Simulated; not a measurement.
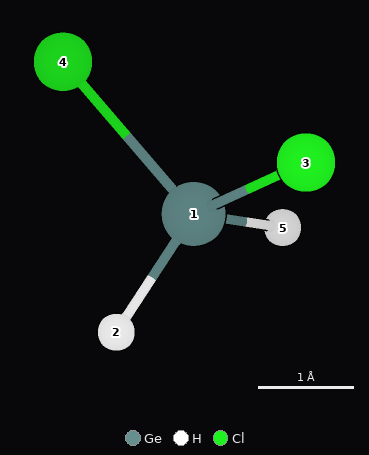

**Figure 1.** The input geometry (ball-and-stick view, seen at a tilt; atoms are numbered from 1 in the order of the input). Sticks mark near contacts. Bond lengths as drawn: Cl–Ge 2.15 Å and Ge–H 1.53 Å.

**Molecular dynamics, with input and output: GeH2Cl2 (part 1 of 3)**

The run: molecular dynamics of GeH2Cl2. Method and program: RKS PBE0/def2-SVP.

It belongs to a series of runs on one base structure; here: dynamics from the start. Figures and captions count atoms from 1; the log counts them from 0 in places.

### Input file
```yaml
crystal:
  periodic: [false, false, false]
  atoms:
    - { symbol: Ge, position_ang: [-0.008667, -0.015775, 0.013177] }
    - { symbol: H, position_ang: [0.032394, 0.055717, 1.540918] }
    - { symbol: Cl, position_ang: [2.015573, 0.000678, -0.712182] }
    - { symbol: Cl, position_ang: [-1.006429, 1.745383, -0.712602] }
    - { symbol: H, position_ang: [-0.714972, -1.239303, -0.57411] }
basis:
  gaussian: { orbitals: def2-SVP }
hamiltonian:
  xc: pbe0
md:
  timestep: 1.0
  n_steps: 150
  ensemble: nve
  temperature: 2000.0
  initial_velocities: maxwell_boltzmann
  seed: 48490
```

Hardware: 1 thread of AMD EPYC (Zen 5), 32 GiB of memory available, shared host.

Run as:
```bash
dft run input.yaml --threads 1 --pin off --max-ram 2048MiB --backend cpu --events-out ev --progress --plain --runs-dir out
```

### Output
```
Engine: dft, x86_64-unknown-linux-gnu
Functional definition: PBE0
  parameter a = 0.25
  parameter kappa = 0.804
  parameter beta = 0.06672455060314922
  exchange = (1 - a)*pbe_x(kappa = kappa, mu = beta*pi^2/3) + a*exact_x
  correlation = pbe_c(beta = beta)
791 factors; integrals over basis functions are off by at most 2.1e-4 eV
mean field evaluation 1: about -81567.3510 eV, gradient 1.9e1 eV
mean field evaluation 2: about -81567.1316 eV, gradient 2.2e1 eV
mean field evaluation 4: about -81567.9355 eV, gradient 2.7e-1 eV
mean field evaluation 8: about -81567.9459 eV, gradient 3.4e-3 eV
mean field -81567.94594297 eV, -2997.5667246647 hartree, gradient 1.9e-5 eV, S^2 0.000000; 0 other end points of the search recorded, 0 dependent functions left out
the calculation of the forces begins
reference -81567.94596394 eV, -2997.5667254351 hartree; 34, 34 occupied and 44, 44 virtual orbitals, 791 factors
md step     0: t =     0.00 fs  T =  2000.0 K  F+E_penalty+E_count = -81567.94594297 eV  E_kin = 0.775560 eV  conserved = -81567.17038298 eV  (25 SCF iters)
these checks for a lower state are left out or cut short: starts, cluster_reference, orbital_swaps, neighbouring_geometries, increment
791 factors; integrals over basis functions are off by at most 2.2e-4 eV
mean field evaluation 16: about -81567.9135 eV, gradient 9.3e-3 eV
mean field -81567.92367643 eV, -2997.5659063843 hartree, gradient 5.3e-5 eV, S^2 0.000000; 0 other end points of the search recorded, 0 dependent functions left out
the calculation of the forces begins
reference -81567.92369731 eV, -2997.5659071517 hartree; 34, 34 occupied and 44, 44 virtual orbitals, 791 factors
md step     1: t =     1.00 fs  T =  1944.7 K  F+E_penalty+E_count = -81567.92367643 eV  E_kin = 0.754096 eV  conserved = -81567.16958006 eV  (25 SCF iters)
[... from here on the SCF iterations and repeated set-up lines of each step are left out, up to the last step ...]
md step     2: t =     2.00 fs  T =  1806.1 K  F+E_penalty+E_count = -81567.86833448 eV  E_kin = 0.700382 eV  conserved = -81567.16795258 eV  (25 SCF iters)
md step     3: t =     3.00 fs  T =  1642.6 K  F+E_penalty+E_count = -81567.80370800 eV  E_kin = 0.636959 eV  conserved = -81567.16674878 eV  (25 SCF iters)
md step     4: t =     4.00 fs  T =  1497.9 K  F+E_penalty+E_count = -81567.74771590 eV  E_kin = 0.580858 eV  conserved = -81567.16685801 eV  (24 SCF iters)
md step     5: t =     5.00 fs  T =  1371.1 K  F+E_penalty+E_count = -81567.69950928 eV  E_kin = 0.531688 eV  conserved = -81567.16782129 eV  (24 SCF iters)
md step     6: t =     6.00 fs  T =  1230.1 K  F+E_penalty+E_count = -81567.64548441 eV  E_kin = 0.477025 eV  conserved = -81567.16845957 eV  (25 SCF iters)
md step     7: t =     7.00 fs  T =  1051.8 K  F+E_penalty+E_count = -81567.57603165 eV  E_kin = 0.407873 eV  conserved = -81567.16815842 eV  (25 SCF iters)
md step     8: t =     8.00 fs  T =   845.7 K  F+E_penalty+E_count = -81567.49512855 eV  E_kin = 0.327954 eV  conserved = -81567.16717474 eV  (25 SCF iters)
md step     9: t =     9.00 fs  T =   647.9 K  F+E_penalty+E_count = -81567.41733016 eV  E_kin = 0.251228 eV  conserved = -81567.16610244 eV  (25 SCF iters)
md step    10: t =    10.00 fs  T =   499.3 K  F+E_penalty+E_count = -81567.35903686 eV  E_kin = 0.193630 eV  conserved = -81567.16540721 eV  (26 SCF iters)
md step    11: t =    11.00 fs  T =   427.5 K  F+E_penalty+E_count = -81567.33107825 eV  E_kin = 0.165765 eV  conserved = -81567.16531289 eV  (26 SCF iters)
md step    12: t =    12.00 fs  T =   436.0 K  F+E_penalty+E_count = -81567.33492753 eV  E_kin = 0.169089 eV  conserved = -81567.16583886 eV  (26 SCF iters)
md step    13: t =    13.00 fs  T =   504.3 K  F+E_penalty+E_count = -81567.36235901 eV  E_kin = 0.195552 eV  conserved = -81567.16680689 eV  (26 SCF iters)
md step    14: t =    14.00 fs  T =   594.9 K  F+E_penalty+E_count = -81567.39847652 eV  E_kin = 0.230676 eV  conserved = -81567.16780047 eV  (25 SCF iters)
md step    15: t =    15.00 fs  T =   670.9 K  F+E_penalty+E_count = -81567.42840338 eV  E_kin = 0.260165 eV  conserved = -81567.16823842 eV  (25 SCF iters)
md step    16: t =    16.00 fs  T =   717.5 K  F+E_penalty+E_count = -81567.44599621 eV  E_kin = 0.278229 eV  conserved = -81567.16776713 eV  (25 SCF iters)
md step    17: t =    17.00 fs  T =   752.3 K  F+E_penalty+E_count = -81567.45852469 eV  E_kin = 0.291723 eV  conserved = -81567.16680165 eV  (25 SCF iters)
md step    18: t =    18.00 fs  T =   809.0 K  F+E_penalty+E_count = -81567.48010481 eV  E_kin = 0.313695 eV  conserved = -81567.16641002 eV  (25 SCF iters)
md step    19: t =    19.00 fs  T =   900.4 K  F+E_penalty+E_count = -81567.51637153 eV  E_kin = 0.349141 eV  conserved = -81567.16723065 eV  (26 SCF iters)
md step    20: t =    20.00 fs  T =   997.7 K  F+E_penalty+E_count = -81567.55556721 eV  E_kin = 0.386886 eV  conserved = -81567.16868165 eV  (25 SCF iters)
md step    21: t =    21.00 fs  T =  1050.0 K  F+E_penalty+E_count = -81567.57675296 eV  E_kin = 0.407161 eV  conserved = -81567.16959196 eV  (26 SCF iters)
md step    22: t =    22.00 fs  T =  1024.3 K  F+E_penalty+E_count = -81567.56656837 eV  E_kin = 0.397189 eV  conserved = -81567.16937986 eV  (25 SCF iters)
md step    23: t =    23.00 fs  T =   927.9 K  F+E_penalty+E_count = -81567.52817373 eV  E_kin = 0.359837 eV  conserved = -81567.16833692 eV  (25 SCF iters)
md step    24: t =    24.00 fs  T =   800.5 K  F+E_penalty+E_count = -81567.47752287 eV  E_kin = 0.310412 eV  conserved = -81567.16711097 eV  (26 SCF iters)
md step    25: t =    25.00 fs  T =   689.7 K  F+E_penalty+E_count = -81567.43370085 eV  E_kin = 0.267467 eV  conserved = -81567.16623385 eV  (25 SCF iters)
md step    26: t =    26.00 fs  T =   630.5 K  F+E_penalty+E_count = -81567.41049210 eV  E_kin = 0.244510 eV  conserved = -81567.16598252 eV  (26 SCF iters)
md step    27: t =    27.00 fs  T =   632.6 K  F+E_penalty+E_count = -81567.41173138 eV  E_kin = 0.245305 eV  conserved = -81567.16642680 eV  (26 SCF iters)
md step    28: t =    28.00 fs  T =   677.5 K  F+E_penalty+E_count = -81567.43015459 eV  E_kin = 0.262712 eV  conserved = -81567.16744292 eV  (25 SCF iters)
md step    29: t =    29.00 fs  T =   724.7 K  F+E_penalty+E_count = -81567.44967737 eV  E_kin = 0.281042 eV  conserved = -81567.16863520 eV  (25 SCF iters)
md step    30: t =    30.00 fs  T =   729.5 K  F+E_penalty+E_count = -81567.45215608 eV  E_kin = 0.282885 eV  conserved = -81567.16927150 eV  (25 SCF iters)
md step    31: t =    31.00 fs  T =   671.2 K  F+E_penalty+E_count = -81567.42888450 eV  E_kin = 0.260293 eV  conserved = -81567.16859106 eV  (25 SCF iters)
md step    32: t =    32.00 fs  T =   579.6 K  F+E_penalty+E_count = -81567.39142272 eV  E_kin = 0.224755 eV  conserved = -81567.16666811 eV  (25 SCF iters)
md step    33: t =    33.00 fs  T =   526.5 K  F+E_penalty+E_count = -81567.36914765 eV  E_kin = 0.204165 eV  conserved = -81567.16498277 eV  (25 SCF iters)
md step    34: t =    34.00 fs  T =   572.0 K  F+E_penalty+E_count = -81567.38700505 eV  E_kin = 0.221816 eV  conserved = -81567.16518894 eV  (26 SCF iters)
md step    35: t =    35.00 fs  T =   708.8 K  F+E_penalty+E_count = -81567.44194639 eV  E_kin = 0.274856 eV  conserved = -81567.16709025 eV  (25 SCF iters)
md step    36: t =    36.00 fs  T =   868.4 K  F+E_penalty+E_count = -81567.50565046 eV  E_kin = 0.336739 eV  conserved = -81567.16891122 eV  (25 SCF iters)
md step    37: t =    37.00 fs  T =   981.4 K  F+E_penalty+E_count = -81567.54996487 eV  E_kin = 0.380578 eV  conserved = -81567.16938656 eV  (25 SCF iters)
md step    38: t =    38.00 fs  T =  1025.5 K  F+E_penalty+E_count = -81567.56630238 eV  E_kin = 0.397676 eV  conserved = -81567.16862686 eV  (25 SCF iters)
md step    39: t =    39.00 fs  T =  1026.1 K  F+E_penalty+E_count = -81567.56531021 eV  E_kin = 0.397896 eV  conserved = -81567.16741413 eV  (25 SCF iters)
md step    40: t =    40.00 fs  T =  1029.2 K  F+E_penalty+E_count = -81567.56552245 eV  E_kin = 0.399089 eV  conserved = -81567.16643355 eV  (25 SCF iters)
md step    41: t =    41.00 fs  T =  1073.9 K  F+E_penalty+E_count = -81567.58248244 eV  E_kin = 0.416440 eV  conserved = -81567.16604227 eV  (25 SCF iters)
md step    42: t =    42.00 fs  T =  1176.5 K  F+E_penalty+E_count = -81567.62256534 eV  E_kin = 0.456215 eV  conserved = -81567.16634991 eV  (25 SCF iters)
md step    43: t =    43.00 fs  T =  1324.6 K  F+E_penalty+E_count = -81567.68093856 eV  E_kin = 0.513652 eV  conserved = -81567.16728638 eV  (25 SCF iters)
md step    44: t =    44.00 fs  T =  1480.7 K  F+E_penalty+E_count = -81567.74274100 eV  E_kin = 0.574167 eV  conserved = -81567.16857398 eV  (25 SCF iters)
md step    45: t =    45.00 fs  T =  1594.2 K  F+E_penalty+E_count = -81567.78784878 eV  E_kin = 0.618205 eV  conserved = -81567.16964344 eV  (25 SCF iters)
md step    46: t =    46.00 fs  T =  1625.2 K  F+E_penalty+E_count = -81567.79997766 eV  E_kin = 0.630219 eV  conserved = -81567.16975878 eV  (25 SCF iters)
md step    47: t =    47.00 fs  T =  1570.7 K  F+E_penalty+E_count = -81567.77767709 eV  E_kin = 0.609091 eV  conserved = -81567.16858609 eV  (25 SCF iters)
md step    48: t =    48.00 fs  T =  1474.3 K  F+E_penalty+E_count = -81567.73859404 eV  E_kin = 0.571715 eV  conserved = -81567.16687930 eV  (25 SCF iters)
md step    49: t =    49.00 fs  T =  1396.9 K  F+E_penalty+E_count = -81567.70784880 eV  E_kin = 0.541699 eV  conserved = -81567.16614975 eV  (25 SCF iters)
md step    50: t =    50.00 fs  T =  1365.1 K  F+E_penalty+E_count = -81567.69637959 eV  E_kin = 0.529345 eV  conserved = -81567.16703455 eV  (24 SCF iters)
md step    51: t =    51.00 fs  T =  1349.6 K  F+E_penalty+E_count = -81567.69186142 eV  E_kin = 0.523351 eV  conserved = -81567.16851049 eV  (25 SCF iters)
md step    52: t =    52.00 fs  T =  1298.8 K  F+E_penalty+E_count = -81567.67285807 eV  E_kin = 0.503662 eV  conserved = -81567.16919583 eV  (25 SCF iters)
md step    53: t =    53.00 fs  T =  1186.6 K  F+E_penalty+E_count = -81567.62885563 eV  E_kin = 0.460140 eV  conserved = -81567.16871524 eV  (25 SCF iters)
md step    54: t =    54.00 fs  T =  1029.3 K  F+E_penalty+E_count = -81567.56672077 eV  E_kin = 0.399135 eV  conserved = -81567.16758606 eV  (25 SCF iters)
md step    55: t =    55.00 fs  T =   869.6 K  F+E_penalty+E_count = -81567.50368969 eV  E_kin = 0.337201 eV  conserved = -81567.16648892 eV  (25 SCF iters)
md step    56: t =    56.00 fs  T =   750.7 K  F+E_penalty+E_count = -81567.45699249 eV  E_kin = 0.291121 eV  conserved = -81567.16587115 eV  (25 SCF iters)
md step    57: t =    57.00 fs  T =   697.9 K  F+E_penalty+E_count = -81567.43655037 eV  E_kin = 0.270640 eV  conserved = -81567.16591060 eV  (25 SCF iters)
md step    58: t =    58.00 fs  T =   709.8 K  F+E_penalty+E_count = -81567.44182888 eV  E_kin = 0.275236 eV  conserved = -81567.16659253 eV  (25 SCF iters)
md step    59: t =    59.00 fs  T =   759.4 K  F+E_penalty+E_count = -81567.46217324 eV  E_kin = 0.294493 eV  conserved = -81567.16768006 eV  (25 SCF iters)
md step    60: t =    60.00 fs  T =   805.0 K  F+E_penalty+E_count = -81567.48084148 eV  E_kin = 0.312177 eV  conserved = -81567.16866492 eV  (25 SCF iters)
md step    61: t =    61.00 fs  T =   810.5 K  F+E_penalty+E_count = -81567.48317984 eV  E_kin = 0.314311 eV  conserved = -81567.16886875 eV  (25 SCF iters)
md step    62: t =    62.00 fs  T =   770.3 K  F+E_penalty+E_count = -81567.46667050 eV  E_kin = 0.298704 eV  conserved = -81567.16796681 eV  (25 SCF iters)
md step    63: t =    63.00 fs  T =   717.9 K  F+E_penalty+E_count = -81567.44498073 eV  E_kin = 0.278379 eV  conserved = -81567.16660175 eV  (25 SCF iters)
md step    64: t =    64.00 fs  T =   701.2 K  F+E_penalty+E_count = -81567.43796503 eV  E_kin = 0.271894 eV  conserved = -81567.16607121 eV  (25 SCF iters)
md step    65: t =    65.00 fs  T =   738.2 K  F+E_penalty+E_count = -81567.45316795 eV  E_kin = 0.286252 eV  conserved = -81567.16691604 eV  (25 SCF iters)
md step    66: t =    66.00 fs  T =   799.5 K  F+E_penalty+E_count = -81567.47831906 eV  E_kin = 0.310046 eV  conserved = -81567.16827258 eV  (25 SCF iters)
md step    67: t =    67.00 fs  T =   836.8 K  F+E_penalty+E_count = -81567.49344072 eV  E_kin = 0.324495 eV  conserved = -81567.16894581 eV  (25 SCF iters)
md step    68: t =    68.00 fs  T =   824.2 K  F+E_penalty+E_count = -81567.48816537 eV  E_kin = 0.319608 eV  conserved = -81567.16855691 eV  (25 SCF iters)
md step    69: t =    69.00 fs  T =   774.8 K  F+E_penalty+E_count = -81567.46795830 eV  E_kin = 0.300433 eV  conserved = -81567.16752523 eV  (25 SCF iters)
md step    70: t =    70.00 fs  T =   727.1 K  F+E_penalty+E_count = -81567.44843431 eV  E_kin = 0.281961 eV  conserved = -81567.16647309 eV  (25 SCF iters)
md step    71: t =    71.00 fs  T =   722.3 K  F+E_penalty+E_count = -81567.44594746 eV  E_kin = 0.280109 eV  conserved = -81567.16583834 eV  (25 SCF iters)
md step    72: t =    72.00 fs  T =   785.6 K  F+E_penalty+E_count = -81567.47046502 eV  E_kin = 0.304638 eV  conserved = -81567.16582690 eV  (25 SCF iters)
md step    73: t =    73.00 fs  T =   917.0 K  F+E_penalty+E_count = -81567.52204964 eV  E_kin = 0.355584 eV  conserved = -81567.16646537 eV  (25 SCF iters)
md step    74: t =    74.00 fs  T =  1090.4 K  F+E_penalty+E_count = -81567.59043783 eV  E_kin = 0.422839 eV  conserved = -81567.16759842 eV  (25 SCF iters)
md step    75: t =    75.00 fs  T =  1261.1 K  F+E_penalty+E_count = -81567.65782102 eV  E_kin = 0.489016 eV  conserved = -81567.16880520 eV  (25 SCF iters)
md step    76: t =    76.00 fs  T =  1383.5 K  F+E_penalty+E_count = -81567.70587065 eV  E_kin = 0.536491 eV  conserved = -81567.16937943 eV  (25 SCF iters)
md step    77: t =    77.00 fs  T =  1438.6 K  F+E_penalty+E_count = -81567.72656629 eV  E_kin = 0.557851 eV  conserved = -81567.16871541 eV  (25 SCF iters)
md step    78: t =    78.00 fs  T =  1452.8 K  F+E_penalty+E_count = -81567.73048157 eV  E_kin = 0.563355 eV  conserved = -81567.16712675 eV  (25 SCF iters)
md step    79: t =    79.00 fs  T =  1482.6 K  F+E_penalty+E_count = -81567.74102933 eV  E_kin = 0.574932 eV  conserved = -81567.16609705 eV  (24 SCF iters)
md step    80: t =    80.00 fs  T =  1562.6 K  F+E_penalty+E_count = -81567.77277231 eV  E_kin = 0.605937 eV  conserved = -81567.16683579 eV  (25 SCF iters)
md step    81: t =    81.00 fs  T =  1665.6 K  F+E_penalty+E_count = -81567.81461381 eV  E_kin = 0.645905 eV  conserved = -81567.16870876 eV  (25 SCF iters)
md step    82: t =    82.00 fs  T =  1724.6 K  F+E_penalty+E_count = -81567.83881168 eV  E_kin = 0.668775 eV  conserved = -81567.17003652 eV  (24 SCF iters)
md step    83: t =    83.00 fs  T =  1689.3 K  F+E_penalty+E_count = -81567.82504151 eV  E_kin = 0.655078 eV  conserved = -81567.16996363 eV  (25 SCF iters)
md step    84: t =    84.00 fs  T =  1559.8 K  F+E_penalty+E_count = -81567.77369611 eV  E_kin = 0.604852 eV  conserved = -81567.16884383 eV  (25 SCF iters)
md step    85: t =    85.00 fs  T =  1377.3 K  F+E_penalty+E_count = -81567.70153813 eV  E_kin = 0.534074 eV  conserved = -81567.16746387 eV  (25 SCF iters)
md step    86: t =    86.00 fs  T =  1195.3 K  F+E_penalty+E_count = -81567.62995560 eV  E_kin = 0.463520 eV  conserved = -81567.16643513 eV  (25 SCF iters)
md step    87: t =    87.00 fs  T =  1055.1 K  F+E_penalty+E_count = -81567.57520634 eV  E_kin = 0.409156 eV  conserved = -81567.16605028 eV  (25 SCF iters)
md step    88: t =    88.00 fs  T =   972.1 K  F+E_penalty+E_count = -81567.54335185 eV  E_kin = 0.376971 eV  conserved = -81567.16638088 eV  (25 SCF iters)
md step    89: t =    89.00 fs  T =   932.8 K  F+E_penalty+E_count = -81567.52903384 eV  E_kin = 0.361720 eV  conserved = -81567.16731386 eV  (25 SCF iters)
md step    90: t =    90.00 fs  T =   900.3 K  F+E_penalty+E_count = -81567.51759631 eV  E_kin = 0.349114 eV  conserved = -81567.16848187 eV  (25 SCF iters)
```

The PBE0/def2-SVP dynamics run behind this (5 atoms in its input) took 2.3 min of wall time on one thread of AMD EPYC 9R45 (Zen 5). The machine was shared with other jobs. The program was a development build.
